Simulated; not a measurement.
Run report: Si, single-point calculation

System: Si (slab, 5 atoms in the cell).
Method: DFT, PBE, norm-conserving pseudopotentials, the program's default files, scalar-relativistic, no spin polarisation.

It belongs to a series of runs on one base structure; here: norm-conserving files.

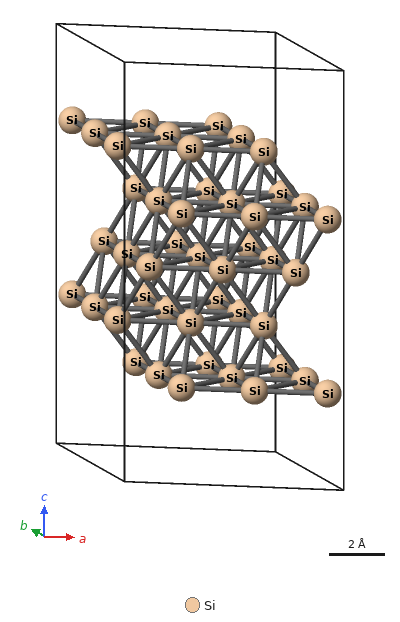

The structure (ball-and-stick view of the 3 × 3 repeat of the cell, with the vacuum cut short, seen slightly off an axis). An atom can appear more than once, as a periodic image. Near neighbours in the periodic cell (some may lie outside the picture): Si has 9 Si at 2.66 to 2.74 Å; Si has 12 Si at 2.66 to 2.74 Å.

Summary:

```json
{"quantity": "outcome", "value": "converged"}
{"quantity": "electrons treated", "value": "20"}
{"quantity": "free energy", "value": "−572.5256 eV"}
{"quantity": "Fermi energy", "value": "2.472 eV"}
{"quantity": "largest force (length of the vector)", "value": "0.003 eV/Å"}
{"quantity": "hardware", "value": "2 threads of Intel Xeon (Sapphire Rapids), 64 GiB of memory available, shared host"}
{"quantity": "wall time", "value": "3.4 s (CPU time 6.6 s)"}
{"quantity": "peak memory", "value": "0.36 GiB"}
```

The input:
```yaml
crystal:
  lattice:
    - [2.7375048443, 0.0, 0.0]
    - [-1.3687524222, 2.3707487382, 0.0]
    - [0.0, 0.0, 24.9407]
  atoms:
    - { symbol: Si, position: [0.8333333333, 0.1666666667, 0.3272826406] }
    - { symbol: Si, position: [0.1666666667, 0.8333333333, 0.4130049301] }
    - { symbol: Si, position: [0.5, 0.5, 0.5000001015] }
    - { symbol: Si, position: [0.8333333333, 0.1666666667, 0.5869949715] }
    - { symbol: Si, position: [0.1666666667, 0.8333333333, 0.6727173563] }
kpoints:
  mp_grid: { grid: [14, 14, 1] }
scf:
  occupations: { method: fermi_dirac, width: 0.05 }
hamiltonian:
  xc: pbe
  pseudopotentials: { kind: nc }
output:
  forces: true
  stress: true
  eigenvalues: true
efield:
  axis: 3
  amplitude: 0
  dipole_correction: true
```

Launch command:
```bash
dft run input.yaml --threads 2 --pin off --max-ram 4096MiB --backend cpu --events-out ev --progress --plain --runs-dir out
```

The program's output:
```
Engine: dft, x86_64-unknown-linux-gnu
Pseudopotentials: kind: nc
Pseudopotential: Si, nc, valence charge 4, recommended cutoff 489.804952 eV (normal), Si.nc.paw
Functional definition: PBE
  parameter kappa = 0.804
  parameter beta = 0.06672455060314922
  exchange = pbe_x(kappa = kappa, mu = beta*pi^2/3)
  correlation = pbe_c(beta = beta)
Crystal: 5 atoms, lattice volume = 161.864 Å³
Basis set: ecut = 489.804952 eV, 3919 PW (Γ), exchange–correlation on 40×40×384 points (8 copies of the dense FFT grid, shifted against one another)
Bands: 15, of which v1, the nominal top of the filled ones, is band 10 counted from 1 (9 counted from 0)
Symmetry: 6 space group operations
k-points: 24 of 196 (time reversal used)
Non-local potential: Si, projectors of the file, l = 0: 2, l = 1: 2, l = 2: 2
Initial density: superposition of atomic densities (neutral atoms: chi_scale 0, normalization atom)
Initial wavefunctions: pseudopotential atomic-orbital guess
Functional: x = pbe(κ = 0.804, μ = 0.2195149727645171), c = pbe(β = 0.06672455060314922)
SCF iter   1: F=—  HF=-572.907114 eV  |F-HF|=—  |Δ(HF+E_count)|=         —  Δρ=1.62e-2  dr2=3.28e0  ethr=3.10e-3  p=-0.000 e·Å  D=-1.13e-13 V/Å  ΔV_dip=0.00 eV  dr2_dipole=3.36e-6  V_vac-E_F(+/−)=6.45/6.45 eV  ⟨swp⟩=10.8  Hψ=3285  notcnv=0
efield: sawtooth ramp at fractional position 0.9500 (placed from the atoms, in the widest stretch of the axis that holds none; the zero of the levels goes with the place), width 0.1000; the density the first Hamiltonian is built on has a dipole p = -0.000 e·Å; the dipole correction subtracts the counter field D = -1.13e-13 V/Å, which shifts the + side's vacuum level by +0.00 eV against the − side's; the planar-averaged density in the ramp window peaks in size at 4.3e-8 e/Å³
preconditioner: auto → LDOS  [metal: Δε(μ)=0.048 eV  Ē_g=8.229 eV  σ=0.050 eV  W_gap=0.23  n_scr=14 (ndim 8)  ℏωp=13.1 eV  f_vac=0.463  D(μ)=1.61/eV (n_scr^D=10)  β→1.0]
SCF iter   2: F=—  HF=-572.568904 eV  |F-HF|=—  |Δ(HF+E_count)|=   3.38e-1  Δρ=5.27e-3  dr2=6.56e-1  ethr=3.10e-3  p=0.000 e·Å  D=1.66e-4 V/Å  ΔV_dip=-0.00 eV  dr2_dipole=8.27e-6  V_vac-E_F(+/−)=3.74/3.74 eV  ⟨swp⟩=3.1  Hψ=809  notcnv=0  defer=16
SCF iter   3: F=—  HF=-572.525818 eV  |F-HF|=—  |Δ(HF+E_count)|=   4.31e-2  Δρ=1.71e-3  dr2=4.34e-3  ethr=3.10e-3  p=0.000 e·Å  D=4.02e-5 V/Å  ΔV_dip=-0.00 eV  dr2_dipole=7.71e-8  V_vac-E_F(+/−)=4.32/4.32 eV  ⟨swp⟩=1.9  Hψ=440  notcnv=0  defer=16
SCF iter   4: F=—  HF=-572.525608 eV  |F-HF|=—  |Δ(HF+E_count)|=   2.10e-4  Δρ=1.99e-4  dr2=3.94e-4  ethr=2.17e-5  p=-0.000 e·Å  D=-1.47e-5 V/Å  ΔV_dip=0.00 eV  dr2_dipole=2.59e-9  V_vac-E_F(+/−)=4.22/4.22 eV  ⟨swp⟩=2.4  Hψ=709  notcnv=0  defer=17
SCF iter   5: F=—  HF=-572.525544 eV  |F-HF|=—  |Δ(HF+E_count)|=   6.37e-5  Δρ=6.99e-5  dr2=2.19e-5  ethr=1.97e-6  p=-0.000 e·Å  D=-2.38e-6 V/Å  ΔV_dip=0.00 eV  dr2_dipole=6.07e-10  V_vac-E_F(+/−)=4.22/4.22 eV  ⟨swp⟩=2.3  Hψ=541  notcnv=0  defer=17
SCF iter   6: F=—  HF=-572.525565 eV  |F-HF|=—  |Δ(HF+E_count)|=   2.09e-5  Δρ=1.77e-5  dr2=1.28e-6  ethr=1.10e-7  p=0.000 e·Å  D=1.38e-6 V/Å  ΔV_dip=-0.00 eV  dr2_dipole=1.62e-10  V_vac-E_F(+/−)=4.22/4.22 eV  ⟨swp⟩=2.5  Hψ=668  notcnv=0  defer=17
SCF iter   7: F=—  HF=-572.525565 eV  |F-HF|=—  |Δ(HF+E_count)|=   2.41e-7  Δρ=4.87e-6  dr2=1.14e-7  ethr=5.00e-10  p=0.000 e·Å  D=3.27e-7 V/Å  ΔV_dip=-0.00 eV  dr2_dipole=1.22e-11  V_vac-E_F(+/−)=4.22/4.22 eV  ⟨swp⟩=12.3  Hψ=2461  notcnv=0
SCF iter   8: F=-572.525565 eV  HF=-572.525565 eV  |F-HF|=2.85e-9  |Δ(HF+E_count)|=   2.10e-8  Δρ=7.57e-7  dr2=3.35e-9  ethr=5.00e-10  p=0.000 e·Å  D=2.60e-7 V/Å  ΔV_dip=-0.00 eV  dr2_dipole=2.94e-11  V_vac-E_F(+/−)=4.22/4.22 eV  ⟨swp⟩=6.3  Hψ=1493  notcnv=0
SCF 1 converged in 8 iterations: F = -572.525565 eV  dr2 = 3.35e-9
```

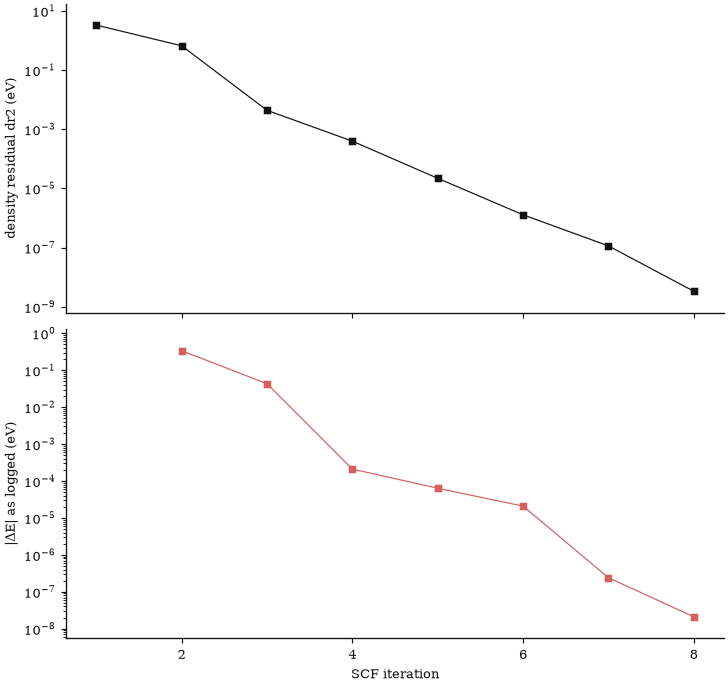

Convergence of the self-consistent field: density residual dr2 and size of the energy change against the SCF iteration. The residual falls at every step.

```
SCF converged after 8 iterations
Free energy (F): -572.525565 eV
Harris-Foulkes:  -572.525565 eV  (|F-HF|=2.85e-9)
Internal energy: -572.512871 eV  (E = F + TS)
E sigma→0 (E₀):  -572.519218 eV
Entropy (-TS):   -0.012694 eV (-2.539 meV/atom)
Fermi energy:    2.471796 eV
Dipole field:    D = -0.000008 V/Å  (p = -0.000007 e·Å, saw-weighted, corrected)
Work function:   Φ+ = 4.2175 eV   Φ− = 4.2174 eV
Levels:          The Fermi level and band energies are counted from a zero that moves with the ramp; work functions are not
--- Per-component energies (eV) ---
  E_band       = -62.345877
  E_kinetic    = 210.231765
  E_local      = -7512.869404  (includes V_loc(G=0)·N_el)
  E_nonlocal   = 104.906593
  E_hartree    = 3678.580456
  E_xc         = -211.314023
  E_vxc        = -221.777910  (∫ρ·V_xc dr)
  E_efield     = 0.000000  (sawtooth field / dipole correction)
  E_vefield    = 0.000000  (∫n·V_field dr)
  E_ewald      = 3157.951742
  E_smearing   = -0.012694  (= −TS)
  E_closure    = 0.000000  (closes the sum)
  Σ components = -572.525565   (vs F -572.525565, Δ=0.00e0)
--- Forces (eV/Å), atoms counted from 1 ---
  atom   1  Si    -0.00000000    -0.00000000     0.00330393
  atom   2  Si     0.00000000     0.00000000    -0.00242661
  atom   3  Si    -0.00000000    -0.00000000    -0.00001160
  atom   4  Si    -0.00000000    -0.00000000     0.00245432
  atom   5  Si     0.00000000     0.00000000    -0.00331953
  max |Σ_I F_I| component: 5.06e-7 eV/Å
--- Stress (GPa, compression-positive) ---
        0.379322       0.000000       0.000000
        0.000000       0.379322      -0.000000
        0.000000      -0.000000      -0.018147
  P = ⅓ Tr σ = 0.2468 GPa (2.468 kbar)
--- Band table (eV; the first three rows and the last of 24) ---
  k-point 0: bands = ["-11.9975", "-11.2628", "-9.8953", "-8.0567", "-5.9076", "-3.2115", "-0.4176", "2.5724", "5.1324", "6.3896", "6.7391", "7.9876", "8.2132", "10.4123", "10.4639"]
  k-point 1: bands = ["-11.8658", "-11.1316", "-9.7648", "-7.9269", "-5.7776", "-3.0877", "-0.2944", "2.6931", "5.2535", "6.5196", "6.8702", "8.1090", "8.3318", "8.8389", "9.4164"]
  k-point 2: bands = ["-11.4712", "-10.7384", "-9.3737", "-7.5380", "-5.3884", "-2.7174", "0.0731", "3.0472", "5.5576", "6.1744", "6.6944", "6.9602", "7.2847", "7.9167", "8.4359"]
  k-point 23: bands = ["-4.1558", "-4.1461", "-3.6197", "-3.2531", "-2.4920", "-2.2519", "-1.7877", "-1.6424", "-0.3980", "-0.2782", "0.0402", "1.3492", "1.8763", "1.9136", "3.4620"]
```
